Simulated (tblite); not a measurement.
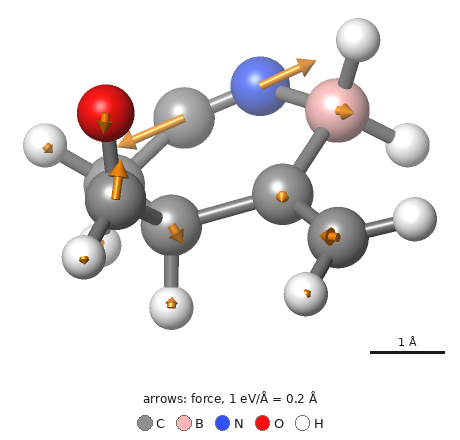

Starting geometry of C6H8BNO with the computed forces as orange arrows. Style: ball-and-stick. Shown from a free direction.

Theory: GFN2-xTB geometry optimisation, gas phase (tblite 0.8.0). 

What follows when this structure is relaxed?

It isn't relaxed: the largest force vector, on a C atom, is 5.00 eV/Å. The final displacements have little in common with the starting forces (cosine between the two patterns 0.04). Over 171 geometry steps the energy falls by 13.3 kcal/mol. An H atom moves most after the best rigid fit: 1.79 Å. Largest moves by element: H 1.79 Å, O 0.97 Å, C 0.81 Å, B 0.69 Å, N 0.68 Å. Among the contacts that change: B–N 1.481 → 2.561 Å, B–C 2.352 → 2.546 Å, B–C 1.656 → 1.564 Å, C–C 1.582 → 1.518 Å. Bonds break: B–N (1.48 → 2.56 Å). Bond angles that change, for instance: N–C–C 145.3° → 177.7°, C–B–H 110.3° → 120.0°, H–B–H 112.0° → 120.5°. Among other motions, groups turn about C–C by about 75°, C–C by about 55°, C–C by about 30°. Cost: 1.9 s on 1 thread of Arm Neoverse N1 (shared host).
